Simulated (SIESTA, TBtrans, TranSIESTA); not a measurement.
# Transport through Ir(111) with the stacking steps - + -, part 2 of 3

A study of how the conductance of Ir(111) with the stacking steps - + - changes with the level of theory. The current runs along the third cell vector; the first and last atoms are layers of the leads.

SIESTA 5.4.2, TranSIESTA 5.4.2 and TBtrans 5.4.2; PBE, numerical atomic orbitals (DZP), PseudoDojo norm-conserving files converted to PSML; other levels are named step by step (the session's first sound run).

So far. Step 2 (Bulk run of the lead): SIESTA lists orbital radii in bohr. The longest on the lead's atoms, 5.96 bohr, is 3.15 Å, so two such orbitals overlap up to 6.31 Å; the nearest atoms of layers two apart are 9.08 Å apart. The projectors of the pseudopotentials let the Hamiltonian reach a little farther than the overlap. Step 3 (Self-consistent junction, 0 V, case PBE, DZP): The open region is not held to a fixed charge; it ends 6.8e-4 electron over neutrality, which is small.

### Step 4. T(E) at 0 V, case PBE, DZP

This step: PBE, numerical atomic orbitals (DZP), PseudoDojo norm-conserving files converted to PSML; open system by non-equilibrium Green functions (TBtrans 5.4.2).

T(E) comes from the Green function of the saved Hamiltonian with both leads attached, energy by energy.

TBT.fdf reads:

```
TS.Voltage 0 eV
%block TBT.k
  18 0 0 0.0
  0 18 0 0.0
  0 0 1 0.0
%endblock TBT.k
%block TBT.Contour.line
  from -1.02 eV to 1.02 eV
  delta 0.04 eV
  method mid-rule
%endblock TBT.Contour.line
TBT.T.Bulk true
TBT.DOS.Gf true
TBT.T.Eig 0
TBT.Elecs.Eta 0.0001 eV
%include DEV.fdf
```

On the command line:

```
$ OMP_NUM_THREADS=1 mpirun -n 4 tbtrans TBT.fdf > dzp.tbt0.out
```

Log:

```text
[set-up: chosen lines alone; mixer, timer, moment and ruler lines and repeats of a warning are left out throughout]
                           *  WELCOME TO TBtrans  *
reinit: Reading from file TBT.fdf
reinit: System Label: DEV
tbt: Number of transport k-points = 164
tbt: Electronic temperature (reference)             =  300.0000 K
tbt: No applied bias
tbt:           >> Electrodes <<
tbt: >> Left
tbt:   Chemical shift                               =    0.000000 eV
tbt:   Electronic temperature                       =  300.000000 K
tbt:   Electrode self-energy imaginary Eta          =  0.1000E-03 eV
tbt: >> Right
tbt:   Chemical shift                               =    0.000000 eV
tbt:   Electronic temperature                       =  300.000000 K
tbt:   Electrode self-energy imaginary Eta          =  0.1000E-03 eV
ts:              >> TBtrans contour <<
 Left principal cell is perfect!
 Right principal cell is perfect!
Region (10): [A]-device
  [ 4 -- 13 ]
  [ 1 -- 3 ]
  [ 4 -- 5 ]
  [ 14 -- 16 ]
  [ 12 -- 13 ]
Region (6): [TRI] device region
tbt: [memory] sum of electrode and sparse: 8.736 MB
tbt: Estimated file size of DEV.TBT.nc: 9.805 MB
[...]
Currents (ensure entire Fermi function window):
Left -> Right, V [V] / I [A]:  0.00000     V /  0.00000     A
Left -> Right, V [V] / P [W]:  0.00000     V /  0.00000     W
```

Run time: 59 s. Hardware: 4 MPI ranks of Arm Neoverse V1, shared host; peak memory 0.19 GiB.

Numbers from this step:

* transmission at the Fermi level: 1.303
* open channels of the lead: 1.690
* conductance: 1.305 G₀
* conductance per area: 1.56e15 S/m²
* thermopower: -5.134 μV/K

One spin. Transmission against energy, zero at the Fermi level:

```tsv
energy (eV)	transmission
-1.000	0.978
-0.800	1.04
-0.600	1.06
-0.400	1.15
-0.200	1.11
0.000	1.30
0.200	1.42
0.400	1.45
0.440	1.51
0.600	1.30
0.800	1.12
1.000	0.738
```

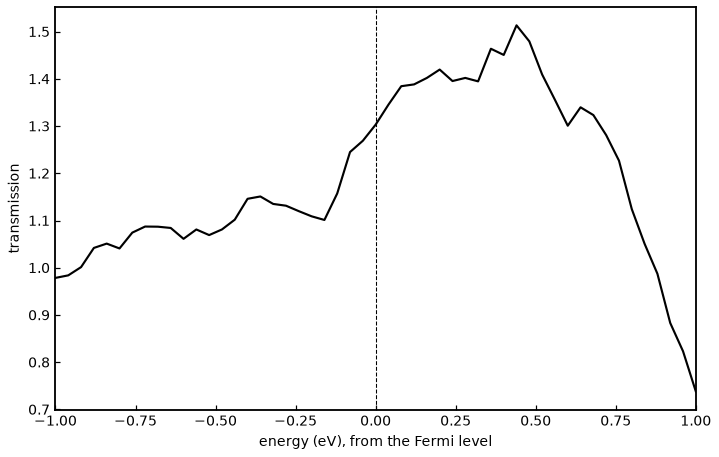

Transmission against energy.

At the mean Fermi level; k in fractions of b1, b2. Transmission by k, the first 40 of 164 rows:

```tsv
k1	k2	weight	t
-0.4444	-1.69e-17	0.006173	1.127
-0.3889	-3.51e-17	0.006173	0.9768
-0.3333	6.09e-18	0.006173	1.983
-0.2778	7.66e-18	0.006173	1.938
-0.2222	-8.43e-18	0.006173	1.947
-0.1667	3.04e-18	0.006173	1.928
-0.1111	-4.21e-18	0.006173	1.884
-0.05556	-2.11e-18	0.006173	1.793
0	0	0.003086	1.806
0.5	3.82e-17	0.003086	1.089
-0.4444	0.05556	0.006173	1.015
-0.3889	0.05556	0.006173	0.9885
-0.3333	0.05556	0.006173	2.545
-0.2778	0.05556	0.006173	1.801
-0.2222	0.05556	0.006173	1.902
-0.1667	0.05556	0.006173	1.882
-0.1111	0.05556	0.006173	1.879
-0.05556	0.05556	0.006173	1.866
0	0.05556	0.006173	1.792
0.05556	0.05556	0.006173	1.792
0.1111	0.05556	0.006173	1.866
0.1667	0.05556	0.006173	1.879
0.2222	0.05556	0.006173	1.882
0.2778	0.05556	0.006173	1.902
0.3333	0.05556	0.006173	1.8
0.3889	0.05556	0.006173	2.545
0.4444	0.05556	0.006173	0.9885
0.5	0.05556	0.006173	1.015
-0.4444	0.1111	0.006173	0.9477
-0.3889	0.1111	0.006173	0.8317
-0.3333	0.1111	0.006173	1.012
-0.2778	0.1111	0.006173	1.557
-0.2222	0.1111	0.006173	1.288
-0.1667	0.1111	0.006173	1.797
-0.1111	0.1111	0.006173	1.797
-0.05556	0.1111	0.006173	1.879
0	0.1111	0.006173	1.884
0.05556	0.1111	0.006173	1.866
0.1111	0.1111	0.006173	1.884
0.1667	0.1111	0.006173	1.879
```

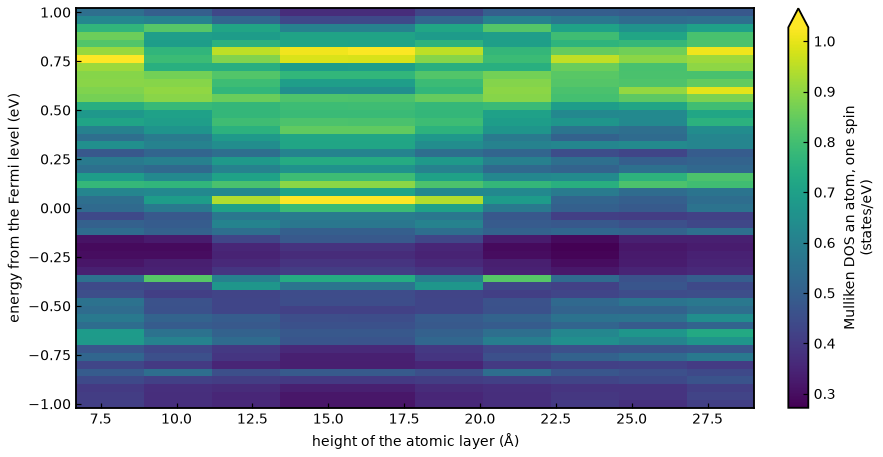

Mulliken DOS an atom, one spin over height of the atomic layer and energy from the Fermi level.

One spin. Open channels of the lead against energy, zero at the Fermi level:

```tsv
energy (eV)	open channels of the lead
-1.000	1.54
-0.920	1.48
-0.800	1.50
-0.720	1.54
-0.600	1.63
-0.520	1.63
-0.400	1.56
-0.320	1.47
-0.200	1.45
-0.120	1.45
0.000	1.69
0.120	1.75
0.200	1.78
0.320	1.71
0.400	1.86
0.480	1.99
0.600	1.97
0.720	1.91
0.800	1.75
0.880	1.56
1.000	1.16
```

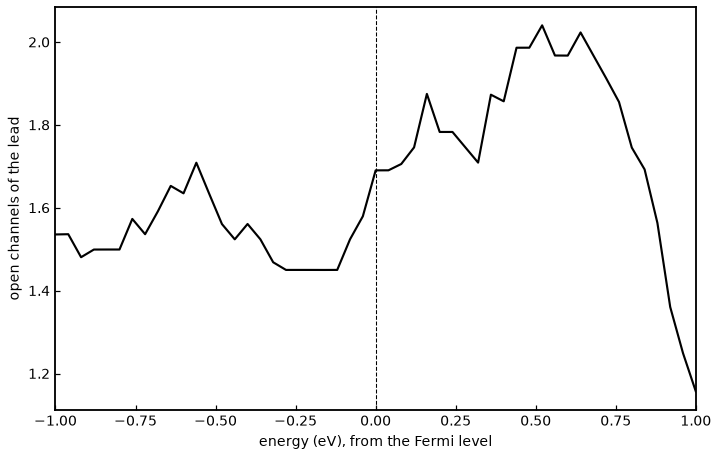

Open channels of the lead, plotted against energy.

The density of states, device has structure finer than the step of the table below, so its rows give means over 0.2 eV, whole bins alone (the curve runs from -1 to 1 eV). Peaks (eV: height): -0.84: 4.82, -0.68: 5.79, -0.36: 6.37, 0.04: 7.88, 0.12: 8.09, 0.76: 9.12.

One spin; device region. Density of states, device against energy, zero at the Fermi level; means over each step:

```tsv
energy (eV)	density of states, device (states/eV)
-0.8	4.38
-0.6	5.21
-0.4	4.85
-0.2	3.79
0.0	6.19
0.2	6.42
0.4	6.76
0.6	8.10
0.8	8.20
```

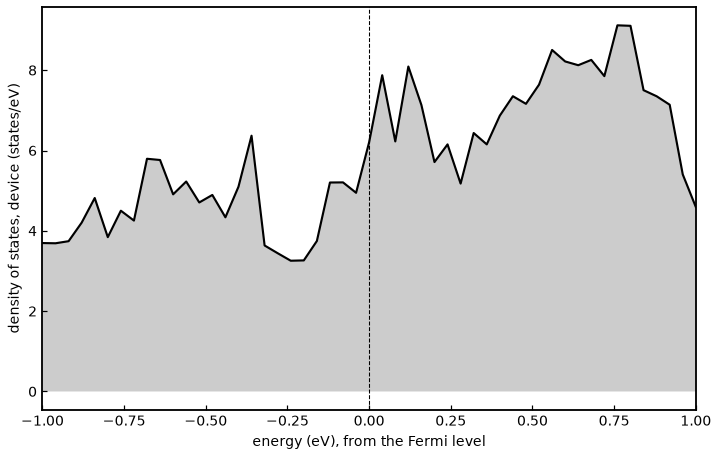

Density of states, device against energy.

The conductance is 1.30 G0. By hand: With G0 = 2e²/h = 77.48 µS, G = 1.30 × 77.48 µS = 101 µS, a resistance of 9.89 kΩ a cell. Mott's formula S = −(π²k²T/3e) d ln T/dE has the factor 7.33 µV/K × eV at 300 K; T(−0.05 eV) = 1.263 and T(+0.05 eV) = 1.355 give a slope of 0.705 per eV and S ≈ -5.17 µV/K, against -5.13 from the full integral. Per area that is a resistance of 6.4e-4 Ω µm², or 0.134 fΩ m² once the contact resistance of the lead's 1.650 channels (thermal mean) is taken off.

### Step 5. The junction at zero bias, case basis TZP

This step: PBE, numerical atomic orbitals (TZP), PseudoDojo norm-conserving files converted to PSML; open system by non-equilibrium Green functions (TranSIESTA 5.4.2).

Changed here: basis TZP. A smaller basis is cheaper as a rule and a larger one more complete; the conductance shows what that is worth. The electrode was run again at this level first.

DEV.fdf reads:

```
SystemLabel DEV
NumberOfAtoms 16
NumberOfSpecies 1
%block ChemicalSpeciesLabel
  1 77 Ir
%endblock ChemicalSpeciesLabel
LatticeConstant 1.0 Ang
%block LatticeVectors
  2.736503 0.000000 0.000000
  1.368252 2.369881 0.000000
  0.000000 0.000000 35.749529
%endblock LatticeVectors
AtomicCoordinatesFormat Ang
%block AtomicCoordinatesAndAtomicSpecies
  0.000000 0.000000 1.117173 1
  1.368252 0.789960 3.351518 1
  2.736503 1.579921 5.585864 1
  0.000000 0.000000 7.820209 1
  1.368252 0.789960 10.054555 1
  2.736503 1.579921 12.288900 1
  1.368252 0.789960 14.523246 1
  2.736503 1.579921 16.757592 1
  1.368252 0.789960 18.991937 1
  2.736503 1.579921 21.226283 1
  0.000000 0.000000 23.460628 1
  1.368252 0.789960 25.694974 1
  2.736503 1.579921 27.929319 1
  0.000000 0.000000 30.163665 1
  1.368252 0.789960 32.398010 1
  2.736503 1.579921 34.632356 1
%endblock AtomicCoordinatesAndAtomicSpecies
XC.Functional GGA
XC.Authors PBE
PAO.BasisSize TZP
PAO.EnergyShift 0.01 Ry
PAO.SplitNorm 0.15
Mesh.Cutoff 300 Ry
ElectronicTemperature 300 K
Spin non-polarized
MaxSCFIterations 200
SCF.MustConverge true
SCF.DM.Tolerance 0.002
SCF.H.Tolerance 0.03 eV
TS.SCF.DM.Tolerance 0.0001
TS.SCF.H.Tolerance 2.205e-04 Ry
SCF.Mixer.Method Pulay
SCF.Mixer.Weight 0.05
SCF.Mixer.History 10
WriteMullikenPop 1
%block kgrid.MonkhorstPack
  10 0 0 0.0
  0 10 0 0.0
  0 0 2 0.0
%endblock kgrid.MonkhorstPack
%block TS.Elecs
  Left
  Right
%endblock TS.Elecs
%block TS.Elec.Left
  HS ELEC.TSHS
  DM-init bulk
  chemical-potential Left
  semi-inf-direction -A3
  electrode-position 1
  bulk true
  Eta 0.0001 eV
  Out-of-core true
  tbt.Out-of-core false
%endblock TS.Elec.Left
%block TS.Elec.Right
  HS ELEC.TSHS
  DM-init bulk
  chemical-potential Right
  semi-inf-direction +A3
  electrode-position end -1
  bulk true
  Eta 0.0001 eV
  Out-of-core true
  tbt.Out-of-core false
%endblock TS.Elec.Right
%block TS.ChemPots
  Left
  Right
%endblock TS.ChemPots
%block TS.ChemPot.Left
  mu V/2
  contour.eq
    begin
      C-Left
      T-Left
    end
%endblock TS.ChemPot.Left
%block TS.Contour.C-Left
  part circle
  from -120.0 eV + V/2 to -10 kT + V/2
  points 40
  method g-legendre
%endblock TS.Contour.C-Left
%block TS.Contour.T-Left
  part tail
  from prev to inf
  points 10
  method g-fermi
%endblock TS.Contour.T-Left
%block TS.ChemPot.Right
  mu -V/2
  contour.eq
    begin
      C-Right
      T-Right
    end
%endblock TS.ChemPot.Right
%block TS.Contour.C-Right
  part circle
  from -120.0 eV - V/2 to -10 kT - V/2
  points 40
  method g-legendre
%endblock TS.Contour.C-Right
%block TS.Contour.T-Right
  part tail
  from prev to inf
  points 10
  method g-fermi
%endblock TS.Contour.T-Right
TS.Elecs.Neglect.Principal true
TS.Contours.Eq.Pole 2.5 eV
%block TS.Contours.nEq
  neq
%endblock TS.Contours.nEq
%block TS.Contour.nEq.neq
  part line
  from -|V|/2 - 5 kT to |V|/2 + 5 kT
  delta 0.02 eV
  method mid-rule
%endblock TS.Contour.nEq.neq
Diag.ParallelOverK true
SaveElectrostaticPotential true
DM.UseSaveDM true
SolutionMethod transiesta
TS.Voltage 0 eV
TS.SCF.dQ.Converge false
TS.Contours.nEq.Eta 0.005 eV
```

On the command line:

```
$ OMP_NUM_THREADS=1 mpirun -n 4 siesta DEV.fdf > tzp.scf0.out
```

Log:

```text
[...]
initatomlists: Number of atoms, orbitals, and projectors:     16   400   512
siesta: k-grid: Number of k-points = 116
ts: Voltage                                         =    0.0000 Volts
Attempting to read DM, EDM from TSDE file... Failed...
Attempting to read DM from file... Failed...
InitMesh: MESH = 30 x 30 x 384 = 345600
[...]
iscf     Eharris(eV)        E_KS(eV)     FreeEng(eV)     dDmax    Ef(eV) dHmax(eV)
[...]
ts-scf:   11   -56307.382546   -56307.361461   -56307.361461  0.000657 -2.580724  0.071800
[...]
ts-scf:   13   -56307.385194   -56307.378827   -56307.378827  0.000122 -2.580724  0.001598
ts-q:   169.381    50.381     0.619    50.381     0.620  0.669E-03
ts-scf:   14   -56307.381674   -56307.380257   -56307.380257  0.000037 -2.580724  0.002866
[...]
SCF Convergence by DM+H criterion
max |DM_out - DM_in|         :     0.0000374114
max |H_out - H_in|      (eV) :     0.0028657694
     Q(TS) - Q(dev)          :     0.0006686729
SCF cycle converged after 14 iterations
Total charge                  [Q]  :    272.00067
Excess charge                [dQ]  :  6.68673E-04
siesta:         Total =  -50120.649413
siesta:         Fermi =      -2.580724
Job completed
```

Wall time 5.1 min (4 MPI ranks); peak memory 1.2 GiB.

The open region is not held to a fixed charge; it ends 6.7e-4 electron over neutrality, which is small.

### Step 6. T(E) at 0 V, case basis TZP

This step: PBE, numerical atomic orbitals (TZP), PseudoDojo norm-conserving files converted to PSML; open system by non-equilibrium Green functions (TBtrans 5.4.2).

TBT.fdf is that of step 4.

On the command line:

```
$ OMP_NUM_THREADS=1 mpirun -n 4 tbtrans TBT.fdf > tzp.tbt0.out
```

Log:

```text
[set-up: chosen lines alone; mixer, timer, moment and ruler lines and repeats of a warning are left out throughout]
                           *  WELCOME TO TBtrans  *
reinit: Reading from file TBT.fdf
reinit: System Label: DEV
tbt: Number of transport k-points = 164
tbt: Electronic temperature (reference)             =  300.0000 K
tbt: No applied bias
tbt:           >> Electrodes <<
tbt: >> Left
tbt:   Chemical shift                               =    0.000000 eV
tbt:   Electronic temperature                       =  300.000000 K
[...]
tbt:   Electronic temperature                       =  300.000000 K
tbt:   Electrode self-energy imaginary Eta          =  0.1000E-03 eV
ts:              >> TBtrans contour <<
 Left principal cell is perfect!
 Right principal cell is perfect!
Region (10): [A]-device
  [ 4 -- 13 ]
  [ 1 -- 3 ]
  [ 4 -- 5 ]
  [ 14 -- 16 ]
  [ 12 -- 13 ]
Region (6): [TRI] device region
tbt: [memory] sum of electrode and sparse: 14.940 MB
tbt: Estimated file size of DEV.TBT.nc: 12.869 MB
[...]
Currents (ensure entire Fermi function window):
Left -> Right, V [V] / I [A]:  0.00000     V /  0.00000     A
Left -> Right, V [V] / P [W]:  0.00000     V /  0.00000     W
```

Run time: 2 min. Hardware: 4 MPI ranks; peak memory 0.22 GiB.

One spin. The transmission by energy, zero at the Fermi level:

```tsv
energy (eV)	transmission
-1.000	0.971
-0.880	1.03
-0.760	1.07
-0.640	1.08
-0.520	1.07
-0.400	1.14
-0.280	1.13
-0.160	1.10
-0.040	1.26
0.000	1.30
0.040	1.35
0.160	1.40
0.280	1.40
0.400	1.45
0.440	1.51
0.520	1.41
0.640	1.35
0.760	1.23
0.880	0.991
1.000	0.745
```

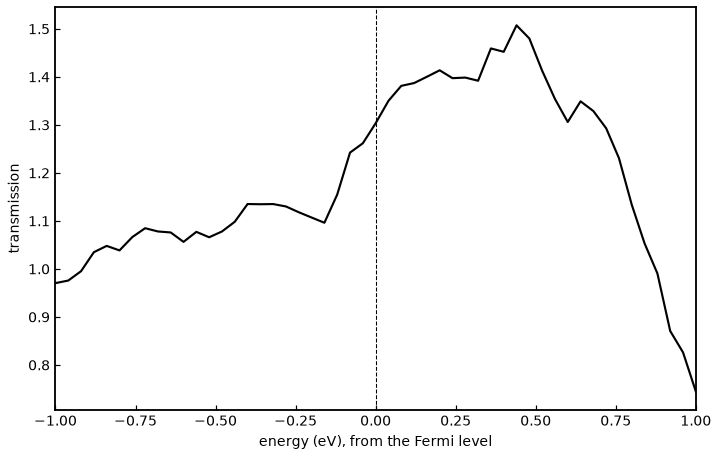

Transmission, plotted against energy.

The conductance is 1.30 G0, within 0.5 % of that of the case PBE, DZP. By hand: Mott's formula S = −(π²k²T/3e) d ln T/dE has the factor 7.33 µV/K × eV at 300 K; T(−0.05 eV) = 1.257 and T(+0.05 eV) = 1.358 give a slope of 0.773 per eV and S ≈ -5.67 µV/K, against -5.38 from the full integral. Per area that is a resistance of 6.4e-4 Ω µm², or 0.134 fΩ m² once the contact resistance of the lead's 1.649 channels (thermal mean) is taken off.

### Step 7. Self-consistent junction, 0 V, case two zetas on s and p semicore shells

This step: PBE, numerical atomic orbitals (DZP), PseudoDojo norm-conserving files converted to PSML; open system by non-equilibrium Green functions (TranSIESTA 5.4.2).

Changed here: two zetas on s and p semicore shells. A second zeta on the semicore shells lowers the energy and can shift d bands. The electrode was run again at this level first.

Edit DEV.fdf of step 5 so:

```diff
@@ -33,3 +33,3 @@
 XC.Authors PBE
-PAO.BasisSize TZP
+PAO.BasisSize DZP
 PAO.EnergyShift 0.01 Ry
@@ -49,2 +49,13 @@
 WriteMullikenPop 1
+%block PAO.Basis
+Ir 4
+  n=5 0 2
+    0.0 0.0
+  n=6 0 2 P 1
+    0.0 0.0
+  n=5 1 2
+    0.0 0.0
+  n=5 2 2
+    0.0 0.0
+%endblock PAO.Basis
 %block kgrid.MonkhorstPack
```

On the command line:

```
$ OMP_NUM_THREADS=1 mpirun -n 4 siesta DEV.fdf > semicore.scf0.out
```

Log:

```text
[...]
initatomlists: Number of atoms, orbitals, and projectors:     16   368   512
siesta: k-grid: Number of k-points = 116
ts: Voltage                                         =    0.0000 Volts
Attempting to read DM, EDM from TSDE file... Failed...
Attempting to read DM from file... Failed...
InitMesh: MESH = 30 x 30 x 384 = 345600
[...]
iscf     Eharris(eV)        E_KS(eV)     FreeEng(eV)     dDmax    Ef(eV) dHmax(eV)
[...]
ts-scf:   13   -56329.469418   -56329.457069   -56329.457069  0.000221 -2.484978  0.017107
[...]
ts-scf:   15   -56329.456844   -56329.458312   -56329.458312  0.000066 -2.484978  0.006001
ts-q:   169.565    50.565     0.435    50.565     0.436  0.967E-03
ts-scf:   16   -56329.450318   -56329.454375   -56329.454375  0.000095 -2.484978  0.002868
[...]
SCF Convergence by DM+H criterion
max |DM_out - DM_in|         :     0.0000950972
max |H_out - H_in|      (eV) :     0.0028680046
     Q(TS) - Q(dev)          :     0.0009673041
SCF cycle converged after 16 iterations
Total charge                  [Q]  :    272.00097
Excess charge                [dQ]  :  9.67304E-04
siesta:         Total =  -50121.565722
siesta:         Fermi =      -2.484978
Job completed
```

The job ended after 3.8 min (4 MPI ranks; peak memory 1 GiB).

The open region is not held to a fixed charge; it ends 9.7e-4 electron over neutrality, which is small.

### Step 8. T(E) at 0 V, case two zetas on s and p semicore shells

This step: PBE, numerical atomic orbitals (DZP), PseudoDojo norm-conserving files converted to PSML; open system by non-equilibrium Green functions (TBtrans 5.4.2).

TBT.fdf is that of step 6.

On the command line:

```
$ OMP_NUM_THREADS=1 mpirun -n 4 tbtrans TBT.fdf > semicore.tbt0.out
```

Log:

```text
[set-up: chosen lines alone; mixer, timer, moment and ruler lines and repeats of a warning are left out throughout]
                           *  WELCOME TO TBtrans  *
reinit: Reading from file TBT.fdf
reinit: System Label: DEV
tbt: Number of transport k-points = 164
tbt: Electronic temperature (reference)             =  300.0000 K
tbt: No applied bias
tbt:           >> Electrodes <<
tbt: >> Left
tbt:   Chemical shift                               =    0.000000 eV
tbt:   Electronic temperature                       =  300.000000 K
[...]
tbt:   Electronic temperature                       =  300.000000 K
tbt:   Electrode self-energy imaginary Eta          =  0.1000E-03 eV
ts:              >> TBtrans contour <<
 Left principal cell is perfect!
 Right principal cell is perfect!
Region (10): [A]-device
  [ 4 -- 13 ]
  [ 1 -- 3 ]
  [ 4 -- 5 ]
  [ 14 -- 16 ]
  [ 12 -- 13 ]
Region (6): [TRI] device region
tbt: [memory] sum of electrode and sparse: 9.710 MB
tbt: Estimated file size of DEV.TBT.nc: 11.847 MB
[...]
Currents (ensure entire Fermi function window):
Left -> Right, V [V] / I [A]:  0.00000     V /  0.00000     A
Left -> Right, V [V] / P [W]:  0.00000     V /  0.00000     W
```

Wall time 96 s (4 MPI ranks); peak memory 0.22 GiB.

One spin. The transmission by energy, zero at the Fermi level:

```tsv
energy (eV)	transmission
-1.000	0.974
-0.880	1.04
-0.760	1.07
-0.640	1.08
-0.520	1.06
-0.400	1.15
-0.360	1.16
-0.280	1.13
-0.160	1.10
-0.040	1.26
0.000	1.30
0.040	1.35
0.160	1.40
0.280	1.40
0.400	1.46
0.440	1.51
0.520	1.42
0.640	1.35
0.760	1.24
0.880	0.990
1.000	0.765
```

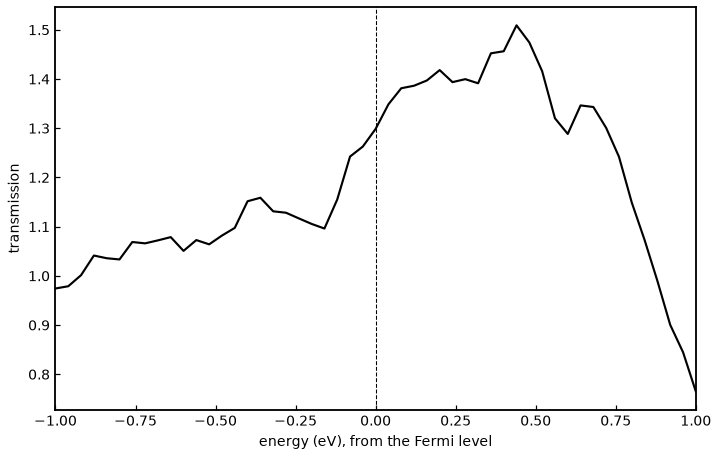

Transmission against energy.

The conductance is 1.30 G0, within 0.5 % of that of the case PBE, DZP. Per area that is a resistance of 6.4e-4 Ω µm², or 0.135 fΩ m² once the contact resistance of the lead's 1.649 channels (thermal mean) is taken off.

### Step 9. Self-consistent junction, 0 V, case periodic cell

This step: PBE, numerical atomic orbitals (DZP), PseudoDojo norm-conserving files converted to PSML; periodic run of the junction (SIESTA 5.4.2).

Changed here: periodic cell. A periodic run needs no contour and no self-energies in its cycle; at zero bias it agrees with the open one where the leads screen well.

Edit DEV.fdf of step 7 so:

```diff
@@ -41,6 +41,4 @@
 SCF.MustConverge true
-SCF.DM.Tolerance 0.002
-SCF.H.Tolerance 0.03 eV
-TS.SCF.DM.Tolerance 0.0001
-TS.SCF.H.Tolerance 2.205e-04 Ry
+SCF.DM.Tolerance 0.0001
+SCF.H.Tolerance 0.001 eV
 SCF.Mixer.Method Pulay
@@ -49,13 +47,2 @@
 WriteMullikenPop 1
-%block PAO.Basis
-Ir 4
-  n=5 0 2
-    0.0 0.0
-  n=6 0 2 P 1
-    0.0 0.0
-  n=5 1 2
-    0.0 0.0
-  n=5 2 2
-    0.0 0.0
-%endblock PAO.Basis
 %block kgrid.MonkhorstPack
@@ -149,5 +136,3 @@
 DM.UseSaveDM true
-SolutionMethod transiesta
-TS.Voltage 0 eV
-TS.SCF.dQ.Converge false
-TS.Contours.nEq.Eta 0.005 eV
+SolutionMethod diagon
+TS.HS.Save true
```

On the command line:

```
$ OMP_NUM_THREADS=1 mpirun -n 4 siesta DEV.fdf > periodic.scf0.out
```

Log:

```text
[...]
initatomlists: Number of atoms, orbitals, and projectors:     16   304   512
siesta: k-grid: Number of k-points = 116
Attempting to read DM from file... Failed...
InitMesh: MESH = 30 x 30 x 384 = 345600
[...]
iscf     Eharris(eV)        E_KS(eV)     FreeEng(eV)     dDmax    Ef(eV) dHmax(eV)
[...]
scf:   23   -50118.897662   -50118.897662   -50118.933861  0.000030 -1.292794  0.001920
   scf:   24   -50118.897660   -50118.897661   -50118.933861  0.000017 -1.292786  0.003159
   scf:   25   -50118.897675   -50118.897668   -50118.933862  0.000076 -1.293070  0.001179
   scf:   26   -50118.897671   -50118.897670   -50118.933862  0.000035 -1.293235  0.000890
[...]
SCF Convergence by DM+H criterion
max |DM_out - DM_in|         :     0.0000347773
max |H_out - H_in|      (eV) :     0.0008898048
SCF cycle converged after 26 iterations
siesta:         Total =  -50118.897670
siesta:         Fermi =      -1.293235
Job completed
```

The job ended after 2 min (4 MPI ranks; peak memory 0.97 GiB).

Counted from each run's Fermi level, the end layer's on-site energies lie 3.9e-4 eV from those of the bulk electrode, a small step on average.

(Continued in part 3 of 3.)

[Logs are printed without paths, hosts, clocks, repeated set-up lines and the standing remarks that a program may print on its own settings, such as how far it seeks lower states.]

[Hosts, paths, dates, database ids (printed as entryN), source tags and the programs' standing remarks are cut or masked in the printed files.]

[The hand estimate by Mott's formula is printed only where it lies within 25 % of the full integral.]
